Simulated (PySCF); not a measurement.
# CH with other numerical set-ups

The method stays; parts of the set-up, such as the basis or the Hamiltonian, are changed.

Program: PySCF 2.14.0. Level of theory: each script names its method and basis. These are calculated values, not measurements.

3 further runs of the same task are left out: 3 that didn't finish.

## Step 1: The system as given

CH: 2 atoms, charge 0, spin multiplicity 2.

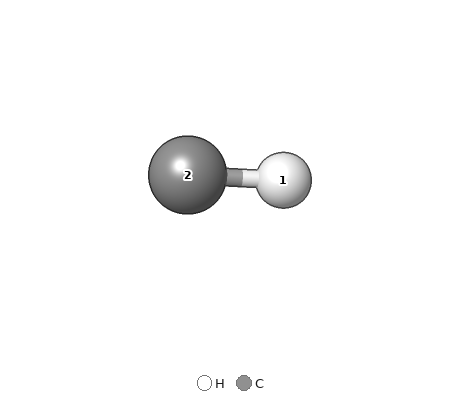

The starting geometry (hydrogen white, carbon grey); atoms are numbered from 1 in the order of the file.

## Step 2: The run that the others are compared with

input.py

```python
from pyscf import gto, scf

mol = gto.M(
    atom='H 0 0 0; C 0 0 1.03',
    basis='sto-3g',
    charge=0,
    spin=1,
    verbose=4,
)
mf = scf.ROHF(mol)
mf.kernel()
mf.nuc_grad_method().kernel()
mf.dip_moment()
print('orbital energies (hartree):', mf.mo_energy[..., max(0, mol.nelec[1]-3):mol.nelec[0]+3].round(4))
```

Command:

```
OMP_NUM_THREADS=1 python input.py
```

Its log is not repeated here.

In short: E(SCF) = -37.758634 Eh, 5 cycles, μ = 1.23 D, gradient on the second atom -0.1073 Eh/bohr.

The bond length is a typed value, not an optimised one.

## Step 3: Cc-pvdz

Edit 1 changes basis set: sto-3g → cc-pvdz.

input.py, as its differences from that of step 2:

```diff
@@ -4,3 +4,3 @@
     atom='H 0 0 0; C 0 0 1.03',
-    basis='sto-3g',
+    basis='cc-pvdz',
     charge=0,
```

Command:

```
OMP_NUM_THREADS=1 python input.py
```

What it wrote, shortened:

```text
[lines on the frontier levels of each cycle are left out]
PySCF version 2.14.0

[INPUT] verbose = 4
[INPUT] num. atoms = 2
[INPUT] num. electrons = 7
[INPUT] charge = 0
[INPUT] spin (= nelec alpha-beta = 2S) = 1
[INPUT] symmetry False subgroup None
[INPUT] Mole.unit = angstrom
[INPUT] Symbol           X                Y                Z      unit          X                Y                Z       unit  Magmom
[INPUT]  1 H      0.000000000000   0.000000000000   0.000000000000 AA    0.000000000000   0.000000000000   0.000000000000 Bohr   0.0
[INPUT]  2 C      0.000000000000   0.000000000000   1.030000000000 AA    0.000000000000   0.000000000000   1.946417908302 Bohr   0.0

nuclear repulsion = 3.08258569467961
number of shells = 8
number of NR pGTOs = 33
number of NR cGTOs = 19
basis = cc-pvdz
ecp = {}

******** <class 'pyscf.scf.rohf.ROHF'> ********
method = ROHF
initial guess = minao
damping factor = 0
level_shift factor = 0
DIIS = <class 'pyscf.scf.diis.CDIIS'>
diis_start_cycle = 1
diis_space = 8
diis_damp = 0
SCF conv_tol = 1e-09
SCF conv_tol_grad = None
SCF max_cycles = 50
direct_scf = True
direct_scf_tol = 1e-13
num. doubly occ = 3  num. singly occ = 1
Set gradient conv threshold to 3.16228e-05
init E= -37.979435799289

cycle= 1 E= -38.2393714515492  delta_E= -0.26  |g|= 0.214  |ddm|= 0.951
cycle= 2 E= -38.2622814933842  delta_E= -0.0229  |g|= 0.0558  |ddm|= 0.266
cycle= 3 E= -38.2632861166431  delta_E= -0.001  |g|= 0.013  |ddm|= 0.0506
cycle= 4 E= -38.2634072087518  delta_E= -0.000121  |g|= 0.00202  |ddm|= 0.0254
cycle= 5 E= -38.263410462996  delta_E= -3.25e-06  |g|= 0.0003  |ddm|= 0.00531
cycle= 6 E= -38.2634105510727  delta_E= -8.81e-08  |g|= 5.22e-05  |ddm|= 0.000995
cycle= 7 E= -38.2634105536998  delta_E= -2.63e-09  |g|= 7.03e-06  |ddm|= 0.00012
cycle= 8 E= -38.2634105537384  delta_E= -3.86e-11  |g|= 4.75e-07  |ddm|= 1.34e-05
Extra cycle  E= -38.2634105537385  delta_E= -1.71e-13  |g|= 1.5e-07  |ddm|= 6.5e-07
converged SCF energy = -38.2634105537385

******** <class 'pyscf.grad.rohf.Gradients'> for <class 'pyscf.scf.rohf.ROHF'> ********
unit = Eh/Bohr
--------------- ROHF gradients ---------------
         x                y                z
0 H     0.0000000000    -0.0000000000     0.0705114433
1 C    -0.0000000000     0.0000000000    -0.0705114433
----------------------------------------------
Dipole moment(X, Y, Z, Debye): -0.00000, -0.00000, -1.76300
orbital energies (hartree): [-11.3024  -0.8548  -0.4524  -0.1248   0.0628   0.2188   0.644 ]
```

It took 0.65 s on 1 thread of Arm Neoverse V2, shared host; peak memory 0.14 GiB.

Result: E(SCF) = -38.263411 Eh (-13.7357 eV from the base), 8 cycles, μ = 1.76 D, gradient on the second atom -0.0705 Eh/bohr.

## Step 4: Spin-free X2C on

Edit 2 changes spin-free X2C: off → on.

input.py, as its differences from that of step 2:

```diff
@@ -10,2 +10,3 @@
 mf = scf.ROHF(mol)
+mf = mf.sfx2c1e()
 mf.kernel()
```

Command:

```
OMP_NUM_THREADS=1 python input.py
```

What it wrote, shortened:

```text
[lines on the frontier levels of each cycle are left out]
[... 14 set-up lines left out, the same as in an earlier log ...]
number of shells = 4
number of NR pGTOs = 18
number of NR cGTOs = 6
basis = sto-3g
[... 2 set-up lines left out, the same as in an earlier log ...]
******** <class 'pyscf.x2c.sfx2c1e.sfX2C1eROHF'> ********
method = sfX2C1eROHF
[... 14 set-up lines left out, the same as in an earlier log ...]
******** <class 'pyscf.x2c.sfx2c1e.SpinFreeX2CHelper'> ********
approx = 1e
xuncontract = 1
[... 1 set-up line left out, the same as in an earlier log ...]
init E= -37.4768760635133

cycle= 1 E= -37.7695126944368  delta_E= -0.293  |g|= 0.04  |ddm|= 1.27
cycle= 2 E= -37.7699193600534  delta_E= -0.000407  |g|= 0.0078  |ddm|= 0.0483
cycle= 3 E= -37.769947502657  delta_E= -2.81e-05  |g|= 0.00094  |ddm|= 0.0149
cycle= 4 E= -37.7699479583163  delta_E= -4.56e-07  |g|= 8.62e-06  |ddm|= 0.0021
cycle= 5 E= -37.7699479583502  delta_E= -3.39e-11  |g|= 1.3e-07  |ddm|= 1.44e-05
Extra cycle  E= -37.7699479583502  delta_E= -1.42e-14  |g|= 2.18e-08  |ddm|= 2.01e-07
converged SCF energy = -37.7699479583502

******** <class 'pyscf.grad.rohf.Gradients'> for <class 'pyscf.x2c.sfx2c1e.sfX2C1eROHF'> ********
unit = Eh/Bohr
--------------- sfX2C1eROHF gradients ---------------
         x                y                z
0 H    -0.0000000000     0.0000000000     0.1073747266
1 C     0.0000000000    -0.0000000000    -0.1073747266
----------------------------------------------
Dipole moment(X, Y, Z, Debye):  0.00000, -0.00000, -1.23369
orbital energies (hartree): [-1.09752e+01 -7.89000e-01 -3.63200e-01 -5.30000e-03  2.40500e-01
  7.79400e-01]
```

It took 0.58 s on 1 thread of Arm Neoverse V2, shared host.

This run: E(SCF) = -37.769948 Eh (-0.3079 eV from the base), 5 cycles, μ = 1.23 D, gradient on the second atom -0.1074 Eh/bohr.

## Step 5: Density fitting def2-universal-jkfit

Edit 3 changes density fitting: none → def2-universal-jkfit.

input.py, as its differences from that of step 2:

```diff
@@ -10,2 +10,3 @@
 mf = scf.ROHF(mol)
+mf = mf.density_fit(auxbasis='def2-universal-jkfit')
 mf.kernel()
```

Command:

```
OMP_NUM_THREADS=1 python input.py
```

What it wrote, shortened:

```text
[lines on the frontier levels of each cycle are left out]
[... 20 set-up lines left out, the same as in an earlier log ...]
******** <class 'pyscf.df.df_jk.DFROHF'> ********
method = DFROHF
[... 10 set-up lines left out, the same as in an earlier log ...]
direct_scf = False
[... 2 set-up lines left out, the same as in an earlier log ...]
******** <class 'pyscf.df.df.DF'> ********
auxbasis = def2-universal-jkfit
init E= -37.4656080792155

cycle= 1 E= -37.7583366787686  delta_E= -0.293  |g|= 0.0402  |ddm|= 1.27
cycle= 2 E= -37.7587482137114  delta_E= -0.000412  |g|= 0.00786  |ddm|= 0.0486
cycle= 3 E= -37.7587767748134  delta_E= -2.86e-05  |g|= 0.000945  |ddm|= 0.015
cycle= 4 E= -37.758777235527  delta_E= -4.61e-07  |g|= 8.57e-06  |ddm|= 0.00211
cycle= 5 E= -37.7587772355605  delta_E= -3.35e-11  |g|= 1.32e-07  |ddm|= 1.44e-05
Extra cycle  E= -37.7587772355605  delta_E= -1.42e-14  |g|= 2.21e-08  |ddm|= 2.04e-07
converged SCF energy = -37.7587772355605

******** <class 'pyscf.df.grad.rohf.Gradients'> for <class 'pyscf.df.df_jk.DFROHF'> ********
unit = Eh/Bohr
--------------- DFROHF gradients ---------------
         x                y                z
0 H     0.0000000000     0.0000000000     0.1073403633
1 C    -0.0000000000    -0.0000000000    -0.1073403633
----------------------------------------------
Dipole moment(X, Y, Z, Debye): -0.00000,  0.00000, -1.23393
orbital energies (hartree): [-1.09707e+01 -7.88500e-01 -3.62900e-01 -5.20000e-03  2.40600e-01
  7.79700e-01]
```

Run time: 0.64 s. Hardware: 1 thread of Arm Neoverse V2, shared host.

Result: E(SCF) = -37.758777 Eh (-0.0039 eV from the base), 5 cycles, μ = 1.23 D, gradient on the second atom -0.1073 Eh/bohr.

## Step 6: Jorge-dzp-dkh (X2C on)

Edit 4 changes basis set: sto-3g → jorge-dzp-dkh; spin-free X2C: off → on.

input.py, as its differences from that of step 2:

```diff
@@ -4,3 +4,3 @@
     atom='H 0 0 0; C 0 0 1.03',
-    basis='sto-3g',
+    basis='jorge-dzp-dkh',
     charge=0,
@@ -10,2 +10,3 @@
 mf = scf.ROHF(mol)
+mf = mf.sfx2c1e()
 mf.kernel()
```

Command:

```
OMP_NUM_THREADS=1 python input.py
```

What it wrote, shortened:

```text
[lines on the frontier levels of each cycle are left out]
[... 14 set-up lines left out, the same as in an earlier log ...]
number of shells = 10
number of NR pGTOs = 36
number of NR cGTOs = 20
basis = jorge-dzp-dkh
[... 22 set-up lines left out, the same as in an earlier log ...]
init E= -37.9971581084089

cycle= 1 E= -38.2520241142293  delta_E= -0.255  |g|= 0.222  |ddm|= 0.968
cycle= 2 E= -38.2778891038387  delta_E= -0.0259  |g|= 0.0666  |ddm|= 0.303
cycle= 3 E= -38.2791284168556  delta_E= -0.00124  |g|= 0.0149  |ddm|= 0.0605
cycle= 4 E= -38.2792836207631  delta_E= -0.000155  |g|= 0.00246  |ddm|= 0.0286
cycle= 5 E= -38.279288299893  delta_E= -4.68e-06  |g|= 0.000349  |ddm|= 0.00657
cycle= 6 E= -38.2792884168962  delta_E= -1.17e-07  |g|= 5.51e-05  |ddm|= 0.00131
cycle= 7 E= -38.2792884200615  delta_E= -3.17e-09  |g|= 1.01e-05  |ddm|= 0.000156
cycle= 8 E= -38.2792884201433  delta_E= -8.18e-11  |g|= 8.74e-07  |ddm|= 2.07e-05
Extra cycle  E= -38.2792884201439  delta_E= -5.83e-13  |g|= 3.09e-07  |ddm|= 1.59e-06
converged SCF energy = -38.2792884201439

******** <class 'pyscf.grad.rohf.Gradients'> for <class 'pyscf.x2c.sfx2c1e.sfX2C1eROHF'> ********
unit = Eh/Bohr
--------------- sfX2C1eROHF gradients ---------------
         x                y                z
0 H     0.0000000000     0.0000000000     0.0729419989
1 C    -0.0000000000    -0.0000000000    -0.0729419989
----------------------------------------------
Dipole moment(X, Y, Z, Debye): -0.00000, -0.00000, -1.83584
orbital energies (hartree): [-11.3098  -0.8563  -0.4539  -0.1276   0.0537   0.2008   0.5036]
```

Wall time 0.72 s (1 thread of Arm Neoverse V2, shared host).

Result: E(SCF) = -38.279288 Eh, 8 cycles, μ = 1.84 D, gradient on the second atom -0.0729 Eh/bohr.

## Step 7: Cartesian functions on

Edit 5 changes Cartesian functions: off → on.

input.py, as its differences from that of step 2:

```diff
@@ -7,2 +7,3 @@
     spin=1,
+    cart=True,
     verbose=4,
```

Command:

```
OMP_NUM_THREADS=1 python input.py
```

What it wrote, shortened:

```text
[lines on the frontier levels of each cycle are left out]
[... 9 set-up lines left out, the same as in an earlier log ...]
[INPUT] Cartesian GTO integrals (6d 10f)
[... 27 set-up lines left out, the same as in an earlier log ...]
init E= -37.4654600751449

cycle= 1 E= -37.758193931199  delta_E= -0.293  |g|= 0.0402  |ddm|= 1.27
cycle= 2 E= -37.7586048993506  delta_E= -0.000411  |g|= 0.00785  |ddm|= 0.0486
cycle= 3 E= -37.7586334229082  delta_E= -2.85e-05  |g|= 0.000945  |ddm|= 0.015
cycle= 4 E= -37.7586338834468  delta_E= -4.61e-07  |g|= 8.51e-06  |ddm|= 0.00211
cycle= 5 E= -37.7586338834798  delta_E= -3.3e-11  |g|= 1.32e-07  |ddm|= 1.43e-05
Extra cycle  E= -37.7586338834798  delta_E= -2.13e-14  |g|= 2.2e-08  |ddm|= 2.03e-07
converged SCF energy = -37.7586338834798

******** <class 'pyscf.grad.rohf.Gradients'> for <class 'pyscf.scf.rohf.ROHF'> ********
unit = Eh/Bohr
--------------- ROHF gradients ---------------
         x                y                z
0 H     0.0000000000    -0.0000000000     0.1073332102
1 C    -0.0000000000     0.0000000000    -0.1073332102
----------------------------------------------
Dipole moment(X, Y, Z, Debye): -0.00000, -0.00000, -1.23412
orbital energies (hartree): [-1.09705e+01 -7.88500e-01 -3.62900e-01 -5.20000e-03  2.40600e-01
  7.79700e-01]
```

Run time: 0.63 s. Hardware: 1 thread of Arm Neoverse V2, shared host.

Outcome: E(SCF) = -37.758634 Eh (no change), 5 cycles, μ = 1.23 D, gradient on the second atom -0.1073 Eh/bohr.

## Step 8: Comparison

```
                                 run  E(SCF) (hartree)  from base (eV)  cycles  SCF dipole (D)  functions
                                base        -37.758634               0       5            1.23          6
                             cc-pvdz        -38.263411        -13.7357       8            1.76         19
                    spin-free X2C on        -37.769948         -0.3079       5            1.23          6
density fitting def2-universal-jkfit        -37.758777         -0.0039       5            1.23          6
              jorge-dzp-dkh (X2C on)        -38.279288  not comparable       8            1.84         20
              Cartesian functions on        -37.758634          0.0000       5            1.23          6
```

Wall time on 1 thread of Arm Neoverse V2, shared host, start-up included: base 0.66 s; cc-pvdz 0.65 s; spin-free X2C on 0.58 s; density fitting def2-universal-jkfit 0.64 s; jorge-dzp-dkh (X2C on) 0.72 s; Cartesian functions on 0.63 s.

The SCF energy stays the same, to the digits that matter, with Cartesian functions on. The basis has no d shells, so the Cartesian switch can't act. Of the runs whose energies can be compared, “cc-pvdz” moves the SCF energy most (-13.736 eV). cc-pvdz (19 functions) gives an energy 13.74 eV lower than sto-3g (6). Scalar relativity lowers the total energy by 0.31 eV, nearly all of it in the inner shells; a basis contracted without relativity catches only part of it.
